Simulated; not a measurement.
# interstitial Li in Si: molecular dynamics

Aim: see whether the interstitial stays in its void or moves on. The start is relaxed first. Runs: 220 steps of 1 fs under a Nosé-Hoover thermostat at 600 K; 200 steps of 1 fs under a Langevin thermostat at 840 K. The host cell (diamond) has 16 atoms, cell charge +1; the extra atom is the last.

Program: an electronic-structure code. Level of theory: DFT PBEsol, plane waves, PAW, scalar-relativistic, no spin polarisation. These are calculated values, not measurements.

### Step 1. The starting structure

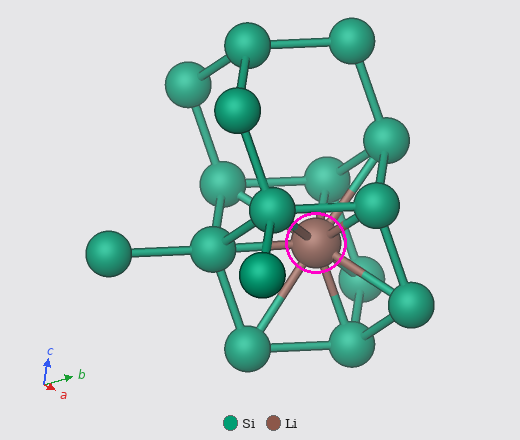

Start, viewed slightly off an axis; silicon teal, lithium brown. Each atom of the cell is drawn once, at one copy chosen for all pictures, so bonds across the cell's faces may be missing. Ringed: Li17.

Coordinates:

```
Si Li
1.0
     0.00000    5.43000    5.43000
     5.43000    0.00000    5.43000
     5.43000    5.43000    0.00000
Si Li
16 1
Cartesian
  0.0000 0.0000 0.0000
  1.3575 1.3575 1.3575
  2.7150 2.7150 0.0000
  4.0725 4.0725 1.3575
  2.7150 0.0000 2.7150
  4.0725 1.3575 4.0725
  5.4300 2.7150 2.7150
  6.7875 4.0725 4.0725
  0.0000 2.7150 2.7150
  1.3575 4.0725 4.0725
  2.7150 5.4300 2.7150
  4.0725 6.7875 4.0725
  2.7150 2.7150 5.4300
  4.0725 4.0725 6.7875
  5.4300 5.4300 5.4300
  6.7875 6.7875 6.7875
  4.0890 6.8454 6.7696
```

### Step 2. Relaxing the start

Input file input.yaml:

```yaml
accuracy: low
crystal:
  lattice:
    - [0.0, 5.43, 5.43]
    - [5.43, 0.0, 5.43]
    - [5.43, 5.43, 0.0]
  atoms:
    - { symbol: Si, position: [0.0, 0.0, 0.0] }
    - { symbol: Si, position: [0.125, 0.125, 0.125] }
    - { symbol: Si, position: [0.0, 0.0, 0.5] }
    - { symbol: Si, position: [0.125, 0.125, 0.625] }
    - { symbol: Si, position: [0.0, 0.5, 0.0] }
    - { symbol: Si, position: [0.125, 0.625, 0.125] }
    - { symbol: Si, position: [0.0, 0.5, 0.5] }
    - { symbol: Si, position: [0.125, 0.625, 0.625] }
    - { symbol: Si, position: [0.5, 0.0, 0.0] }
    - { symbol: Si, position: [0.625, 0.125, 0.125] }
    - { symbol: Si, position: [0.5, 0.0, 0.5] }
    - { symbol: Si, position: [0.625, 0.125, 0.625] }
    - { symbol: Si, position: [0.5, 0.5, 0.0] }
    - { symbol: Si, position: [0.625, 0.625, 0.125] }
    - { symbol: Si, position: [0.5, 0.5, 0.5] }
    - { symbol: Si, position: [0.625, 0.625, 0.625] }
    - { symbol: Li, position: [0.8771576, 0.3695445, 0.3834986] }
total_charge: 1
basis:
  ecutwfc: 420.0
kpoints:
  mp_grid: { grid: [2, 2, 2] }
hamiltonian:
  xc: pbesol
  pseudopotentials: { kind: paw, paw: { folder: soft_1 } }
scf:
  occupations: { method: fermi_dirac, width: 0.05 }
  lower_state_search: "off"
relax:
  f_tol: 0.08
  max_steps: 25
  adjacent_minimum: "off"
output:
  write_density: true
  write_potential: true
  elf: true
  volumetric_format: npy
```

On the command line:

```bash
$ dft run input.yaml --threads 1 --pin off --max-ram 3072MiB --backend cpu --events-out ev --progress --plain --runs-dir out
```

Log, cut to the lines that bear on the results:

```text
Warning: <dir> the record states the generating functional pbe (its physics header spells it `PBE`), which answers neither for hamiltonian.xc's functional nor for the pbesol family's — results may be inconsistent (PPs are generated against a specific XC)
[...]
Warning: RAYON_NUM_THREADS=1 ignored (pool sized by the plan → 1); use --threads N
[...]
Pseudopotentials: kind: paw
Pseudopotential: Si, paw, valence charge 4, recommended cutoff 420 eV (normal), <dir>
Pseudopotential: Li, paw, valence charge 3, recommended cutoff 420 eV (normal), <dir>
Functional definition: PBEsol
[...]
Crystal: 17 atoms, lattice volume = 320.206 Å³
Basis set: ecut = 420 eV, 6231 PW (Γ), exchange–correlation on 108×108×108 points (8 copies of the dense FFT grid, shifted against one another)
Bands: 50, of which v1, the nominal top of the filled ones, is band 33 counted from 1 (32 counted from 0)
Symmetry: 1 space group operations
Space group: P1 (ITA 1), of the structure as read, at distance tolerance 6.8e-5 Å
k-points: 8
[...]
SCF iter   1: F=—  HF=-10155.142253 eV  |F-HF|=—  |Δ(HF+E_count)|=         —  Δρ=4.94e-2  dr2=1.09e1  ethr=3.10e-3  ⟨swp⟩=11.0  Hψ=2454  notcnv=0  defer=12
[...]
relax step   1: F+E_penalty+E_count = -10152.04771031 eV  Δ(F+E_penalty+E_count) = +0.000e0 eV  max|allowed force component| = 6.186e-1 eV/Å  Δτ_max = 0.0000 Å  (7 SCF iters, dr2 threshold 1.00e-4 eV, accepted)
[...]
relax step   2: F+E_penalty+E_count = -10152.15943837 eV  Δ(F+E_penalty+E_count) = -1.117e-1 eV  max|allowed force component| = 1.276e-1 eV/Å  Δτ_max = 0.0415 Å  (4 SCF iters, dr2 threshold 2.39e-5 eV, accepted)
[...]
SCF iter   5: F=-10152.164587 eV  HF=-10152.164587 eV  |F-HF|=2.06e-8  |Δ(HF+E_count)|=   1.06e-7  Δρ=4.43e-6  dr2=6.96e-8  ethr=1.52e-10  ⟨swp⟩=10.0  Hψ=2500  notcnv=0
[...]
```

### Step 3. More of the same log: start relaxed

Output, continued:

```text
relax step   3: F+E_penalty+E_count = -10152.16458714 eV  Δ(F+E_penalty+E_count) = -5.149e-3 eV  max|allowed force component| = 3.853e-2 eV/Å  Δτ_max = 0.0210 Å  (5 SCF iters, accepted)
NSCF: frozen V_eff on 8 k-points
the band table was solved once a step of the walk had ended and its energy, with any forces and stress, was formed, with the checks that follow a solve (2754 applications of the Hamiltonian). They found nothing against the state; the energy, forces and stress were not computed again (output.eigenvalues in the input reference)
SCF converged after 5 iterations
Free energy (F): -10152.164587 eV
Harris-Foulkes:  -10152.164587 eV  (|F-HF|=2.06e-8)
Internal energy: -10152.161871 eV  (E = F + TS)
E sigma→0 (E₀):  -10152.163229 eV
Entropy (-TS):   -0.002717 eV (-0.160 meV/atom)
Fermi energy:    6.670439 eV
--- Per-component energies (eV) ---
  E_band       = 5.645187
  E_kinetic    = 663.284713
  E_local      = -517.638204  (includes V_loc(G=0)·N_el)
  E_nonlocal   = 344.642992
  E_hartree    = 162.890662
  E_xc         = -896.053437
  E_vxc        = -767.050247  (∫ρ·V_xc dr)
  E_paw        = -7987.802427  (= ΣΔE_a)
  E_vpaw       = -43.376164  (= ΣTr[D̂ρ^β])
  E_aug_tail   = 0.000852  (compensation charges beyond the density's cutoff)
  E_ewald      = -1921.991993
  E_core_change = 0.504971  (= ΣΔE_core)
  E_smearing   = -0.002717  (= −TS)
  E_closure    = 0.000000  (closes the sum)
  E_deformation_potential = 13.071136  (in the stress; not in F)
  Σ components = -10152.164587   (vs F -10152.164587, Δ=0.00e0)
--- Forces (eV/Å), atoms counted from 1 ---
  atom   1  Si    -0.00782874     0.00277852     0.00794798
  atom   2  Si    -0.00239915     0.00626152    -0.00672153
  atom   3  Si     0.01077658     0.00889493     0.00195302
  atom   4  Si     0.00010118    -0.00809217    -0.00039016
  atom   5  Si    -0.00299310     0.00711050     0.00263184
  atom   6  Si     0.00660549     0.00610300     0.00259673
  atom   7  Si    -0.00218724     0.00901402    -0.01100206
  atom   8  Si    -0.00055082    -0.00223863     0.00060486
  atom   9  Si    -0.00355887    -0.00670727    -0.00156472
  atom  10  Si     0.00031710     0.00167717    -0.00036255
  atom  11  Si     0.00905203     0.00587582    -0.00893648
  atom  12  Si    -0.00390041     0.00391007     0.00259052
  atom  13  Si     0.00152201    -0.00653191     0.00353248
  atom  14  Si     0.00258761    -0.00830902    -0.00257497
  atom  15  Si     0.00363345     0.01488652    -0.00401070
  atom  16  Si    -0.00239002     0.00376218     0.00378386
  atom  17  Li    -0.00882892    -0.03854225     0.00996800
  max |Σ_I F_I| component: 1.47e-4 eV/Å
--- Band table (eV; the first three rows and the last of 8) ---
  k-point 0: bands = ["-39.3525", "-5.5840", "-3.3173", "-3.2560", "-3.2556", "-3.2556", "-1.5123", "-1.4683", "-1.4678", "-1.4676", "-1.3684", "-1.3683", "-0.6056", "-0.5986", "-0.5985", "-0.5984", "3.2872", "3.2879", "3.2888", "3.6020", "3.6030", "3.6047", "5.0975", "5.0980", "5.0987", "5.2147", "5.2148", "5.2754", "5.2770", "5.2797", "6.4108", "6.4126", "6.4138", "6.9359", "6.9366", "6.9371", "7.0048", "7.0050", "7.1709", "7.8370", "7.8380", "7.8392", "7.9317", "8.6666", "8.6710", "8.6773", "9.4041", "9.4061", "9.4072", "9.5867"]
  k-point 1: bands = ["-39.3525", "-4.8519", "-4.7291", "-3.0020", "-2.9612", "-2.9610", "-2.7893", "-2.7618", "-2.7615", "-0.2425", "-0.0313", "-0.0308", "0.0791", "0.0793", "0.0800", "2.2979", "2.4606", "2.7278", "2.7280", "2.7318", "2.8746", "2.8756", "2.9180", "3.9222", "3.9225", "4.2149", "4.2154", "4.2313", "4.2849", "5.5916", "5.5917", "5.6781", "5.6781", "7.5231", "7.7042", "7.7064", "7.9000", "7.9002", "7.9133", "8.3501", "8.4094", "9.5336", "9.5357", "9.9421", "9.9435", "10.5363", "10.7215", "10.7227", "10.7784", "10.7902"]
  k-point 2: bands = ["-39.3525", "-4.8549", "-4.7262", "-3.0014", "-2.9611", "-2.9609", "-2.7873", "-2.7625", "-2.7617", "-0.2486", "-0.0306", "-0.0303", "0.0782", "0.0785", "0.0812", "2.2997", "2.4639", "2.7262", "2.7281", "2.7324", "2.8757", "2.8773", "2.9189", "3.9218", "3.9223", "4.2176", "4.2187", "4.2277", "4.2835", "5.5876", "5.5879", "5.6798", "5.6799", "7.5117", "7.7068", "7.7096", "7.8983", "7.8986", "7.9136", "8.3479", "8.4112", "9.5410", "9.5437", "9.9420", "9.9445", "10.5378", "10.7194", "10.7220", "10.7791", "10.7911"]
  k-point 7: bands = ["-39.3525", "-4.8549", "-4.7263", "-3.0014", "-2.9611", "-2.9609", "-2.7873", "-2.7625", "-2.7617", "-0.2485", "-0.0306", "-0.0303", "0.0782", "0.0785", "0.0812", "2.2996", "2.4639", "2.7262", "2.7281", "2.7324", "2.8756", "2.8773", "2.9189", "3.9218", "3.9223", "4.2175", "4.2187", "4.2277", "4.2835", "5.5877", "5.5880", "5.6798", "5.6799", "7.5119", "7.7067", "7.7096", "7.8983", "7.8986", "7.9136", "8.3480", "8.4111", "9.5408", "9.5436", "9.9420", "9.9445", "10.5378", "10.7194", "10.7220", "10.7791", "10.7911"]
--- Relaxed structure (3 steps of the walk, 3 accepted, 0 SCFs on fresh bases) ---
  F+E_penalty+E_count = -10152.16458714 eV   max|allowed force component| = 3.853e-2 eV/Å
  atoms:
    - { symbol: Si, position: [-0.002545548198578847, 0.000688808641356078, 0.0011578260915264505] }
    - { symbol: Si, position: [0.12694760778176273, 0.12273150591165663, 0.12349599286429018] }
    - { symbol: Si, position: [0.0025611875205661305, -0.00769866765630415, 0.5027141538696714] }
    - { symbol: Si, position: [0.12720022078502785, 0.12275564579736424, 0.6272770086604881] }
    - { symbol: Si, position: [0.002018748126198594, 0.5018397301780353, -0.005703236870317735] }
    - { symbol: Si, position: [0.12694277898276596, 0.6268150287491877, 0.12349773008133264] }
    - { symbol: Si, position: [0.002551721689215969, 0.5024088859012528, 0.5027053633724068] }
    - { symbol: Si, position: [0.12526167385306491, 0.6242721654358521, 0.6261631073891281] }
    - { symbol: Si, position: [0.5008391030426617, 0.0005542409576447804, 0.0010432129882491648] }
    - { symbol: Si, position: [0.6249758875403331, 0.1250683512547466, 0.12489012898562957] }
    - { symbol: Si, position: [0.5010592470373763, 0.0007911274618043751, 0.4973486371723948] }
    - { symbol: Si, position: [0.6231443337270197, 0.12275911898210395, 0.6271497875454966] }
    - { symbol: Si, position: [0.5008343427926071, 0.4975668589457636, 0.0010389914508338038] }
    - { symbol: Si, position: [0.6231362985352324, 0.6266687628987164, 0.12352141431537955] }
    - { symbol: Si, position: [0.49334538453803534, 0.502103853306526, 0.5024422736771459] }
    - { symbol: Si, position: [0.6231456134798271, 0.6269370759818379, 0.6271452597512723] }
    - { symbol: Li, position: [0.875738998766885, 0.37328200725245575, 0.37761094865507283] }
```

Run time: 25 s. Hardware: 1 thread of Arm Neoverse V1, shared host; peak memory 0.52 GiB.

The steps of the relaxation:

| step | energy from step 1 (eV/cell) | largest force component (eV/Å) |
| --- | --- | --- |
| 1 | 0.0000 | 0.6186 |
| 2 | -0.1117 | 0.1276 |
| 3 | -0.1169 | 0.0385 |

Step 1 is the start.

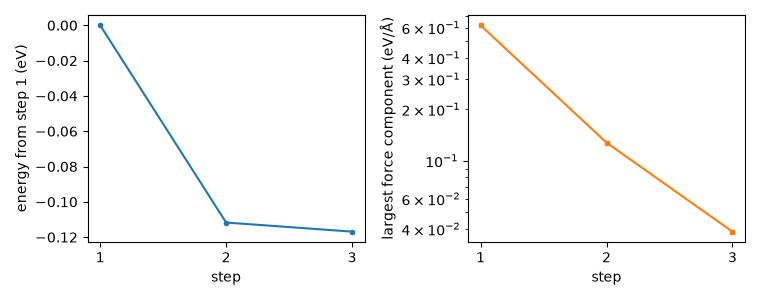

How energy and force went from step to step.

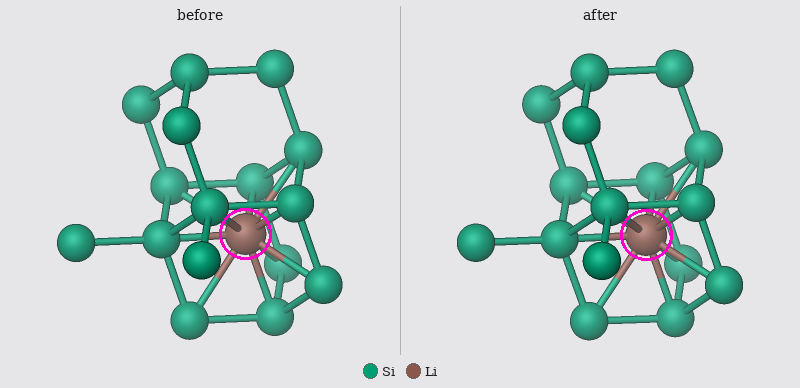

The structure before (left) and after (right), drawn at the same scale. Each atom of the cell is drawn once, at one copy chosen for all pictures, so bonds across the cell's faces may be missing.

The largest move, 0.05 Å, is shared by several atoms, Si3 among them.

### Step 4. Run 1

220 steps of 1 fs under a Nosé-Hoover thermostat at 600 K, from the relaxed start.

Input file input.yaml:

```yaml
accuracy: low
crystal:
  lattice:
    - [0.0, 5.43, 5.43]
    - [5.43, 0.0, 5.43]
    - [5.43, 5.43, 0.0]
  atoms:
    - { symbol: Si, position: [-0.00254555, 0.00068881, 0.00115783] }
    - { symbol: Si, position: [0.12694761, 0.12273151, 0.12349599] }
    - { symbol: Si, position: [0.00256119, -0.00769867, 0.50271415] }
    - { symbol: Si, position: [0.12720022, 0.12275565, 0.62727701] }
    - { symbol: Si, position: [0.00201875, 0.50183973, -0.00570324] }
    - { symbol: Si, position: [0.12694278, 0.62681503, 0.12349773] }
    - { symbol: Si, position: [0.00255172, 0.50240889, 0.50270536] }
    - { symbol: Si, position: [0.12526167, 0.62427217, 0.62616311] }
    - { symbol: Si, position: [0.5008391, 0.00055424, 0.00104321] }
    - { symbol: Si, position: [0.62497589, 0.12506835, 0.12489013] }
    - { symbol: Si, position: [0.50105925, 0.00079113, 0.49734864] }
    - { symbol: Si, position: [0.62314433, 0.12275912, 0.62714979] }
    - { symbol: Si, position: [0.50083434, 0.49756686, 0.00103899] }
    - { symbol: Si, position: [0.6231363, 0.62666876, 0.12352141] }
    - { symbol: Si, position: [0.49334538, 0.50210385, 0.50244227] }
    - { symbol: Si, position: [0.62314561, 0.62693708, 0.62714526] }
    - { symbol: Li, position: [0.875739, 0.37328201, 0.37761095] }
total_charge: 1
basis:
  ecutwfc: 420.0
kpoints:
  mp_grid: { grid: [2, 2, 2] }
hamiltonian:
  xc: pbesol
  pseudopotentials: { kind: paw, paw: { folder: soft_1 } }
scf:
  occupations: { method: fermi_dirac, width: 0.05 }
  lower_state_search: "off"
md:
  timestep: 1
  n_steps: 220
  ensemble: nvt_nose_hoover
  temperature: 600.0
  initial_velocities: maxwell_boltzmann
  seed: 929465
  nose_hoover: { tau: 200.0, chain_length: 3 }
```

On the command line:

```bash
$ dft run input.yaml --threads 1 --pin off --max-ram 3072MiB --backend cpu --events-out ev --progress --plain --runs-dir out
```

Log, cut to the lines that bear on the results:

```text
Warning: md: disabling space-group detection — thermal motion breaks the input geometry's symmetry, so no spatial operation reduces the k-mesh or symmetrises the density; time reversal is kept, so that k and −k are solved as one point where they differ and the mesh holds both, and exact [...]
Warning: <dir> the record states the generating functional pbe (its physics header spells it `PBE`), which answers neither for hamiltonian.xc's functional nor for the pbesol family's — results may be inconsistent (PPs are generated against a specific XC)
[...]
Warning: RAYON_NUM_THREADS=1 ignored (pool sized by the plan → 1); use --threads N
[...]
[... 1 set-up line as earlier in the session ...]
[...]
md step     4: t =     4.00 fs  T =   555.7 K  F+E_penalty+E_count = -10152.07270925 eV  E_kin = 1.149218 eV  conserved = -10150.92349699 eV  (6 SCF iters)
[...]
md step     8: t =     8.00 fs  T =   438.3 K  F+E_penalty+E_count = -10151.82942798 eV  E_kin = 0.906397 eV  conserved = -10150.92310920 eV  (3 SCF iters)
[...]
md step    12: t =    12.00 fs  T =   293.5 K  F+E_penalty+E_count = -10151.52930501 eV  E_kin = 0.606915 eV  conserved = -10150.92268060 eV  (3 SCF iters)
[...]
md step    14: t =    14.00 fs  T =   227.1 K  F+E_penalty+E_count = -10151.39171086 eV  E_kin = 0.469654 eV  conserved = -10150.92250035 eV  (3 SCF iters)
md step    15: t =    15.00 fs  T =   198.0 K  F+E_penalty+E_count = -10151.33136425 eV  E_kin = 0.409465 eV  conserved = -10150.92242606 eV  (2 SCF iters)
```

(Continued in part 2 of 3.)
